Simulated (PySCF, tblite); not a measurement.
**C₄H₁₁BS: geometry, infrared bands and NMR shifts**

What infrared bands and NMR shifts should C₄H₁₁BS (`CCBCSC`) show?

Programs: tblite 0.8.0 and PySCF 2.14.0, with density-fitted response routines of our own. Each step states its level of theory. These are calculated values for one molecule in the gas phase, unless marked as measured. Atoms are numbered from 0 throughout.

### Step 1. Starting geometry

17 atoms, charge 0, multiplicity 1; geometry from: force field or distance geometry start.

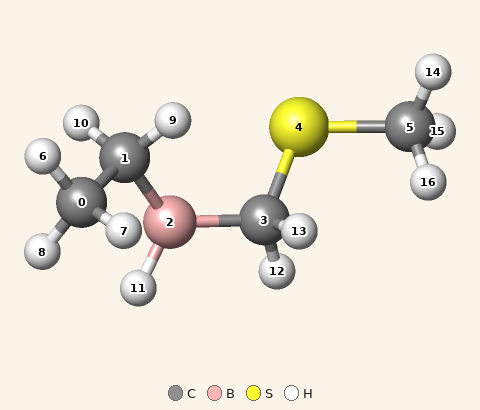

As it starts; carbon grey, boron pink, sulfur yellow, hydrogen white, atoms numbered.

### Step 2. Optimising the geometry with GFN2-xTB

What the job is given:

```
{"job": {"kind": "relax", "xc": "GFN2-xTB", "basis": "xTB"}, "charge": 0, "multiplicity": 1}
C     -2.875500    -0.035400     0.683100
C     -1.689400     0.485100    -0.072700
B     -0.664800    -0.718400    -0.369600
C      0.832500    -0.702600     0.106300
S      1.795000     0.656200    -0.552800
C      3.352300     0.719200     0.379200
H     -3.622400     0.790700     0.698500
H     -2.645100    -0.331300     1.734500
H     -3.302000    -0.922400     0.155900
H     -1.167700     1.190400     0.595900
H     -1.990200     0.906700    -1.044700
H     -1.202700    -1.788100    -0.410000
H      1.282300    -1.657700    -0.255200
H      0.892300    -0.692100     1.217000
H      3.487900     1.715900     0.885000
H      4.211500     0.458000    -0.265400
H      3.299000    -0.062300     1.154300
```

The run is started by

```console
> OMP_NUM_THREADS=1 python probes_run.py task.json out
```

The driver reads the jobs from task.json and runs them one after another.

Output:

```text
step      E/eV     max force
  0    -506.13262    2.008
  1    -506.35356    1.217
  2    -506.45724    0.859
  3    -506.51614    0.508
  4    -506.55970    0.368
  5    -506.57705    0.280
  6    -506.59032    0.267
  7    -506.59996    0.259
  8    -506.60935    0.226
  9    -506.61751    0.202
 10    -506.62435    0.205
 11    -506.63053    0.252
 12    -506.63665    0.286
 13    -506.64288    0.224
 14    -506.64865    0.224
 15    -506.65316    0.187
 16    -506.65679    0.206
 17    -506.65986    0.175
 18    -506.66226    0.123
 19    -506.66410    0.107
 20    -506.66543    0.104
 21    -506.66647    0.073
 22    -506.66745    0.073
 23    -506.66856    0.098
 24    -506.67000    0.136
 25    -506.67195    0.135
 26    -506.67429    0.124
 27    -506.67673    0.113
 28    -506.67894    0.146
 29    -506.68075    0.156
 30    -506.68233    0.109
 31    -506.68386    0.100
 32    -506.68539    0.097
 33    -506.68716    0.151
 34    -506.68942    0.164
 35    -506.69189    0.120
 36    -506.69406    0.121
 37    -506.69610    0.147
 38    -506.69851    0.164
 39    -506.70158    0.181
 40    -506.70512    0.171
 41    -506.70762    0.238
 42    -506.71152    0.134
 43    -506.71506    0.142
 44    -506.72106    0.164
 45    -506.72623    0.194
 46    -506.73084    0.161
 47    -506.73368    0.161
 48    -506.73726    0.157
 49    -506.74003    0.113
 50    -506.74465    0.097
 51    -506.74660    0.125
 52    -506.74947    0.131
 53    -506.75195    0.115
 54    -506.75526    0.118
 55    -506.75825    0.113
 56    -506.75978    0.196
 57    -506.76170    0.151
 58    -506.76321    0.104
 59    -506.76565    0.079
 60    -506.76668    0.074
 61    -506.76805    0.066
 62    -506.76901    0.060
 63    -506.76994    0.074
 64    -506.77068    0.073
 65    -506.77129    0.093
 66    -506.77176    0.051
 67    -506.77242    0.083
 68    -506.77318    0.087
 69    -506.77382    0.058
 70    -506.77435    0.069
 71    -506.77500    0.085
 72    -506.77568    0.082
 73    -506.77653    0.063
 74    -506.77724    0.052
 75    -506.77768    0.042
 76    -506.77807    0.058
 77    -506.77865    0.065
 78    -506.77936    0.052
 79    -506.77997    0.042
 80    -506.78031    0.032
 81    -506.78054    0.034
 82    -506.78075    0.034
 83    -506.78094    0.031
 84    -506.78112    0.030
 85    -506.78131    0.040
 86    -506.78162    0.055
 87    -506.78210    0.059
 88    -506.78265    0.042
 89    -506.78302    0.039
 90    -506.78318    0.028
 91    -506.78327    0.023
 92    -506.78338    0.022
 93    -506.78350    0.019
 94    -506.78359    0.020
 95    -506.78364    0.020
 96    -506.78370    0.018
 97    -506.78379    0.019
 98    -506.78393    0.031
 99    -506.78409    0.033
100    -506.78425    0.032
101    -506.78442    0.041
102    -506.78468    0.049
103    -506.78508    0.049
104    -506.78556    0.043
105    -506.78595    0.041
106    -506.78629    0.072
107    -506.78669    0.064
108    -506.78726    0.059
109    -506.78773    0.035
110    -506.78794    0.031
111    -506.78810    0.026
112    -506.78818    0.020
113    -506.78825    0.023
114    -506.78831    0.018
115    -506.78836    0.020
116    -506.78842    0.020
117    -506.78852    0.027
118    -506.78867    0.041
119    -506.78887    0.042
120    -506.78908    0.039
121    -506.78929    0.033
122    -506.78957    0.038
123    -506.79000    0.063
124    -506.79058    0.082
125    -506.79125    0.078
126    -506.79168    0.074
127    -506.79160    0.105
128    -506.79244    0.049
129    -506.79270    0.035
130    -506.79327    0.040
131    -506.79364    0.031
132    -506.79388    0.035
133    -506.79399    0.022
134    -506.79409    0.015
135    -506.79414    0.013
136    -506.79416    0.015
137    -506.79419    0.015
138    -506.79422    0.014
139    -506.79428    0.018
140    -506.79435    0.022
141    -506.79443    0.021
142    -506.79452    0.025
143    -506.79466    0.036
144    -506.79484    0.031
145    -506.79507    0.043
146    -506.79529    0.029
147    -506.79551    0.029
148    -506.79567    0.027
149    -506.79588    0.031
150    -506.79609    0.027
151    -506.79627    0.022
152    -506.79638    0.019
153    -506.79644    0.016
154    -506.79647    0.011
155    -506.79649    0.013
156    -506.79652    0.009
```

The steps of the relaxation: (not every step is listed)

```tsv
step	energy from step 0 (eV)	largest force (eV/Å)
0	0.0000	2.0078
1	-0.2209	1.2167
2	-0.3246	0.8593
3	-0.3835	0.5079
4	-0.4271	0.3676
5	-0.4444	0.2801
6	-0.4577	0.2674
7	-0.4673	0.2587
8	-0.4767	0.2261
22	-0.5348	0.0727
36	-0.5614	0.1206
50	-0.6120	0.0971
64	-0.6381	0.0728
78	-0.6467	0.0519
92	-0.6508	0.0224
106	-0.6537	0.0719
120	-0.6565	0.0387
134	-0.6615	0.0149
148	-0.6630	0.0271
151	-0.6637	0.0224
152	-0.6638	0.0191
153	-0.6638	0.0158
154	-0.6639	0.0110
155	-0.6639	0.0130
156	-0.6639	0.0091
```

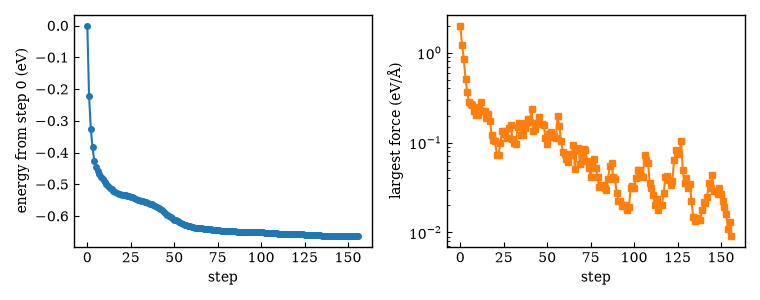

Energy and largest force along the relaxation.

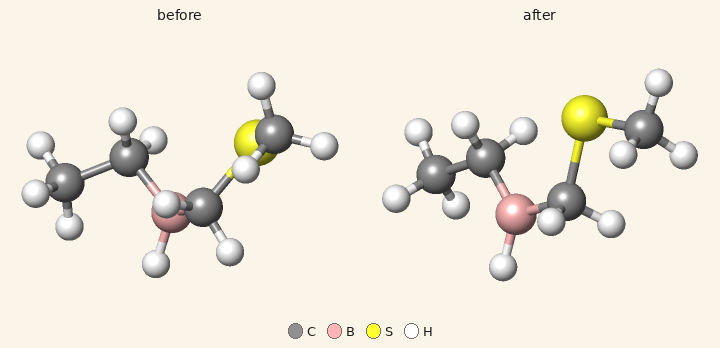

The geometry before (left) and after (right).

Distances of close pairs at the start and the end, largest changes first:

```tsv
bond	before (Å)	after (Å)	change (Å)
C3–S4	1.791	1.833	+0.042
C1–B2	1.608	1.566	-0.042
C5–H14	1.126	1.085	-0.041
C0–C1	1.500	1.529	+0.029
C0–H8	1.117	1.088	-0.029
C0–H7	1.116	1.088	-0.029
B2–H11	1.198	1.172	-0.026
C0–H6	1.114	1.088	-0.025
```

The next job starts from the end point, and lists it.

### Step 3. Vibrational analysis with GFN2-xTB

What the job is given:

```
{"job": {"kind": "ir", "xc": "GFN2-xTB", "basis": "xTB"}, "charge": 0, "multiplicity": 1}
C     -3.095418     0.050753     0.325519
C     -1.592934     0.330965     0.280809
B     -0.633080    -0.906628     0.280504
C      0.929016    -0.703163     0.264308
S      1.516631     1.032988     0.292300
C      3.304562     0.717034     0.230630
H     -3.666025     0.977556     0.311806
H     -3.355187    -0.494976     1.229794
H     -3.398878    -0.548704    -0.529859
H     -1.323774     0.982209     1.119491
H     -1.367474     0.940811    -0.601121
H     -1.025545    -2.011070     0.286315
H      1.358508    -1.161254    -0.630778
H      1.389535    -1.200761     1.121803
H      3.798446     1.682581     0.258447
H      3.553224     0.199512    -0.692530
H      3.601395     0.124176     1.092115
```

Output:

```text
mode    cm-1     km/mol
  1      34.0      3.99
  2      48.8      4.71
  3      98.0      1.27
  4     111.6      1.27
  5     156.2      1.30
  6     207.6      0.12
  7     218.0      0.42
  8     272.0      0.06
  9     480.7      2.29
 10     482.7      0.78
 11     599.0      0.02
 12     673.4      0.26
 13     729.0     11.81
 14     798.9    137.08
 15     872.6     16.32
 16     936.1      9.31
 17     941.4      1.13
 18     953.2      4.30
 19     969.4     20.15
 20    1052.4     22.44
 21    1052.8      9.06
 22    1067.6     28.72
 23    1153.0    101.85
 24    1195.1      2.28
 25    1221.5      2.27
 26    1319.1     26.77
 27    1321.2     22.76
 28    1409.1     20.91
 29    1415.5      1.09
 30    1443.7     16.08
 31    1454.1      3.97
 32    1456.0      5.51
 33    1510.6      2.51
 34    1511.2      2.73
 35    2625.7    135.03
 36    2925.2      9.55
 37    2929.6     26.87
 38    2949.6     10.78
 39    2956.5     37.78
 40    3013.4     13.36
 41    3014.3     14.66
 42    3021.4     45.47
 43    3032.4     45.57
 44    3038.3     37.41
 45    3061.7      6.24
```

The strongest bands and the atoms that carry them (share of the mass-weighted mode):

```tsv
cm⁻¹	km/mol	atoms
799	137.1	B2 25 %, H11 22 %
1068	28.7	C1 31 %, C0 22 %, B2 15 %
1153	101.8	B2 39 %, H11 15 %
2626	135.0	H11 92 %
2956	37.8	H9 53 %, H10 42 %
3021	45.5	H6 86 %
3032	45.6	H8 50 %, H7 41 %
3038	37.4	H7 50 %, H8 40 %
```

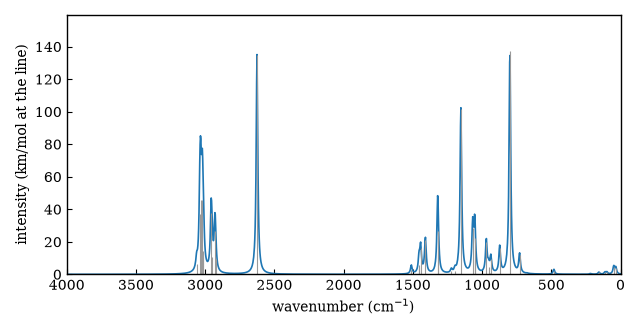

The infrared spectrum from these modes, unscaled. Lines are broadened to a width of 14 cm⁻¹ (Lorentzian).

### Step 4. Nuclear shieldings: PBE0/pcSseg-1

The job, as its differences from that of step 3:

```diff
@@ -1,2 +1,2 @@
-{"job": {"kind": "ir", "xc": "GFN2-xTB", "basis": "xTB"}, "charge": 0, "multiplicity": 1}
+{"job": {"kind": "nmr", "xc": "PBE0", "basis": "pcSseg-1"}, "charge": 0, "multiplicity": 1}
 C     -3.095418     0.050753     0.325519
```

With the program's defaults for keys left out, this is: GIAO PBE0/pcSseg-1 NMR shielding, non-relativistic, gas phase.

Output:

```text
coarse grid: 13880 points
cycle   1  E = -581.5788494332  dE =  2.879e-01  |g| = 3.945e-01  |ddm| = 3.470e+00
cycle   2  E = -581.5799251059  dE = -1.076e-03  |g| = 4.044e-01  |ddm| = 7.786e-01
cycle   3  E = -581.6231366444  dE = -4.321e-02  |g| = 3.557e-02  |ddm| = 3.783e-01
cycle   4  E = -581.6234284788  dE = -2.918e-04  |g| = 1.409e-02  |ddm| = 5.722e-02
cycle   5  E = -581.6234773244  dE = -4.885e-05  |g| = 3.351e-03  |ddm| = 2.006e-02
cycle   6  E = -581.6234795260  dE = -2.202e-06  |g| = 1.337e-03  |ddm| = 3.859e-03
final grid: 126880 points
cycle   7  E = -581.6598190493  dE = -3.153e-05  |g| = 9.631e-03  |ddm| = 2.657e-02
cycle   8  E = -581.6598093095  dE =  9.740e-06  |g| = 1.149e-02  |ddm| = 1.637e-02
cycle   9  E = -581.6598423692  dE = -3.306e-05  |g| = 4.935e-04  |ddm| = 9.336e-03
cycle  10  E = -581.6598424360  dE = -6.680e-08  |g| = 1.485e-04  |ddm| = 7.901e-04
cycle  11  E = -581.6598424411  dE = -5.153e-09  |g| = 4.858e-05  |ddm| = 1.695e-04
cycle  12  E = -581.6598424417  dE = -6.153e-10  |g| = 9.553e-06  |ddm| = 5.677e-05
converged SCF energy = -581.6598424417

GIAO shielding tensors (ppm)
atom      isotropic    diamagn.    paramagn.     s11        s22        s33       span
  0 C      173.418     242.410     -68.992    161.059    172.274    186.922     25.862
  1 C      160.667     254.310     -93.642    131.383    171.199    179.420     48.038
  2 B       10.191     189.908    -179.717    -64.186    -19.242    114.003    178.189
  3 C      142.342     256.805    -114.462    129.463    133.244    164.320     34.857
  4 S      575.059    1059.435    -484.376    448.461    487.832    788.884    340.422
  5 C      162.982     251.655     -88.672    145.897    157.368    185.681     39.783
  6 H       30.513      27.088       3.425     25.303     28.914     37.321     12.018
  7 H       30.396      27.697       2.699     26.399     28.258     36.531     10.132
  8 H       30.375      28.036       2.339     26.385     28.218     36.522     10.137
  9 H       30.008      33.066      -3.059     23.364     31.484     35.175     11.812
 10 H       30.069      33.433      -3.364     23.433     31.786     34.989     11.556
 11 H       23.787      30.932      -7.145     17.978     26.235     27.147      9.169
 12 H       29.095      33.356      -4.260     24.034     27.652     35.601     11.567
 13 H       29.000      32.852      -3.852     23.842     27.593     35.565     11.723
 14 H       29.754      29.283       0.470     24.585     26.762     37.914     13.330
 15 H       29.682      30.514      -0.831     24.703     27.501     36.842     12.139
 16 H       29.710      30.109      -0.398     24.788     27.496     36.847     12.060
```

Run time: 45 s. Hardware: 1 thread of Arm Neoverse N1, shared host; peak memory 0.74 GiB.

The references, computed at this level on geometries of the same kind, shield at (ppm): 1H TMS 31.72, 13C TMS 186.9, 11B BF3·OEt2 100.1, 33S CS2 504. Their shielding less the atom's gives the shift. The references are single molecules in the gas phase. Atoms listed in one row are averaged.

```tsv
atoms	environment	σ (ppm)	δ (ppm)	δ scaled to CDCl3
C3	sp3 CH2 bonded to B and S	142.3	44.6	37.2
C1	sp3 CH2 bonded to B	160.7	26.3	23.7
C5	methyl carbon bonded to S	163.0	23.9	17.0
C0	methyl carbon	173.4	13.5	11.3
H11	hydrogen on a boron bonded to 2 C	23.79	7.93	–
H12, H13	hydrogen on an sp3 CH2 bonded to B and S	29.05	2.67	2.62
H14, H15, H16	hydrogen on a methyl carbon bonded to S	29.72	2.00	1.99
H9, H10	hydrogen on an sp3 CH2 bonded to B	30.04	1.68	1.69
H6, H7, H8	hydrogen on a methyl carbon	30.43	1.29	1.32
B2	boron bonded to 2 C, H	10.2	89.9	–
S4	sulfide sulfur	575	-71	–
```

The scaled column applies a straight-line fit of computed shieldings to shifts measured in CDCl3, with any fitted terms for Cl, Br or S neighbours (root-mean-square error 0.16 ppm for H, 1.9 ppm for C).

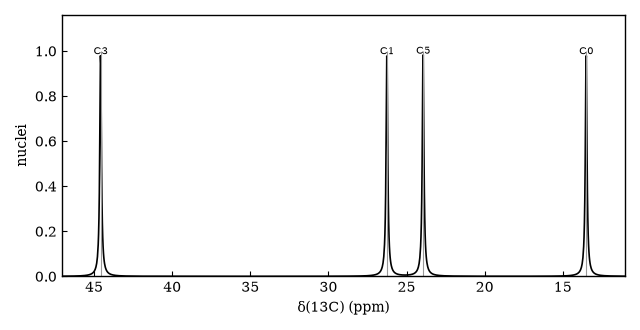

13C lines at the computed shifts, without couplings. Lines are broadened to a width of 0.12 ppm (Lorentzian).

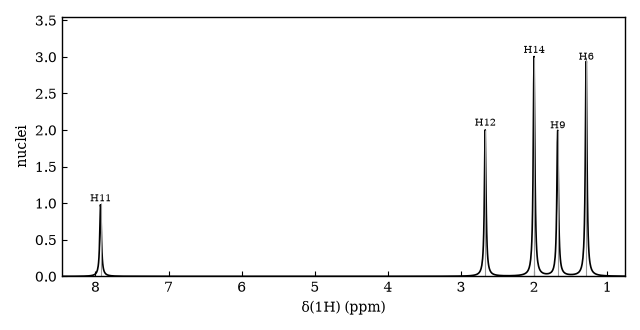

1H lines at the computed shifts, without couplings. Lines are broadened to a width of 0.03 ppm (Lorentzian).

The run also stored atomic charges by several schemes (e):

```tsv
atoms	Mulliken	IAO	Hirshfeld	ESP fit
C0	-0.24	-0.41	-0.12	-0.34
C1	-0.55	-0.41	-0.14	0.26
B2	0.44	0.21	0.19	0.38
C3	-0.59	-0.48	-0.15	-0.53
S4	-0.08	0.06	-0.02	-0.19
C5	-0.37	-0.50	-0.12	-0.45
```

IAO charges:

C0 -0.41; C1 -0.41; B2 0.21; C3 -0.48; S4 0.06; C5 -0.50; H6 0.14; H7 0.14; H8 0.14; H9 0.16; H10 0.16; H11 0.01; H12 0.17; H13 0.16; H14 0.17; H15 0.15; H16 0.15

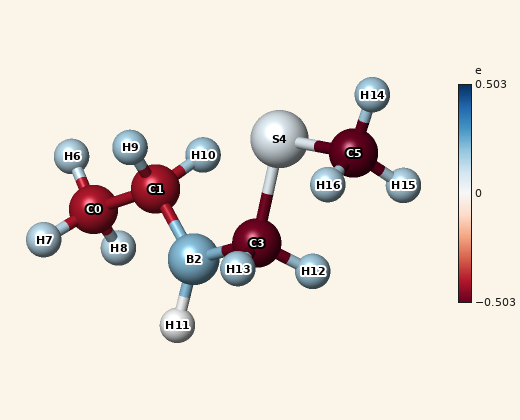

IAO charges, as colours on the atoms.

Mayer bond orders: C0–C1 1.06, C1–B2 1.03, B2–C3 0.93, C3–S4 1.01, S4–C5 1.00.

Orbitals, density, ELF and potential are computed afterwards from the orbital file.

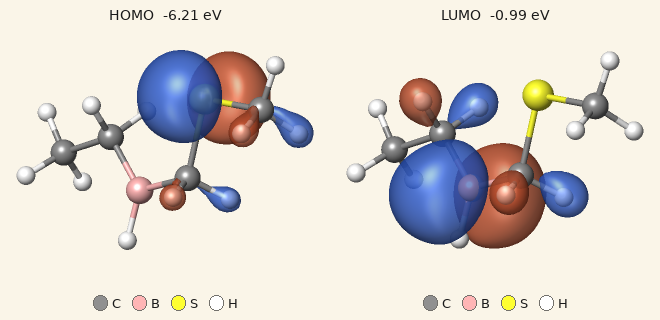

Frontier orbitals at PBE0/pcSseg-1; each surface holds 70 % of the orbital's density, blue and red mark the sign.

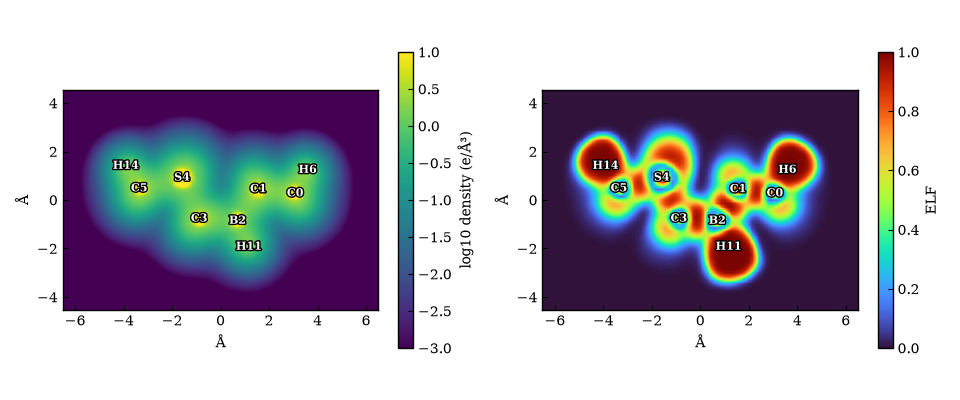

Density (left) and ELF (right) in a plane through or near 9 of the atoms.

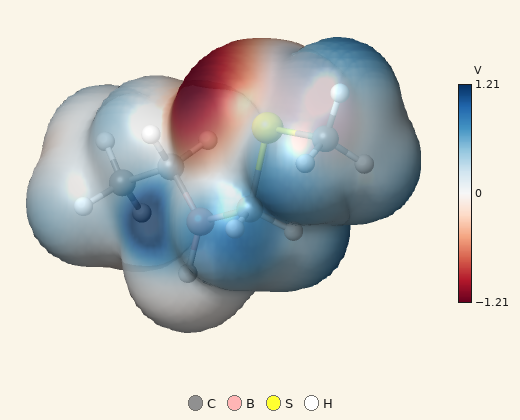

The potential that a unit positive charge feels on the 0.002 e/bohr³ surface, from -1.16 V near S4 to 1.21 V near B2.

### Step 5. Outcome

```
                                                              quantity                             value
                             strongest single infrared mode (GFN2-xTB)              799 cm⁻¹, 137 km/mol
                                          zero-point energy (GFN2-xTB)                     88.3 kcal/mol
                                13C shifts against TMS (PBE0/pcSseg-1)        44.6, 26.3, 23.9, 13.5 ppm
1H shifts against TMS (PBE0/pcSseg-1, means over atoms taken as alike)  7.93, 2.67, 2.00, 1.68, 1.29 ppm
                           11B shifts against BF3·OEt2 (PBE0/pcSseg-1)                          89.9 ppm
                                33S shifts against CS2 (PBE0/pcSseg-1)                           -71 ppm
                                 surface potential, least and greatest                -1.16 V and 1.21 V
```

Relaxing lowered the energy by 0.664 eV in 156 steps; the close pair that moved most is C3–S4, from 1.791 to 1.833 Å. No mode is imaginary among the 45: a minimum at this level. The strongest single mode, at 799 cm⁻¹, is spread over many atoms; the largest shares are those of B2, H11. Unscaled tight-binding wavenumbers are off by several per cent, some by more. Its intensities can rank the bands wrongly. At PBE0/pcSseg-1: Shielding is most anisotropic at S4 (span 340 ppm, paramagnetic term -484 ppm). By nearest atom (PBE0/pcSseg-1), the HOMO sits on S4 79 % and the LUMO on B2 54 %; H11 15 %.
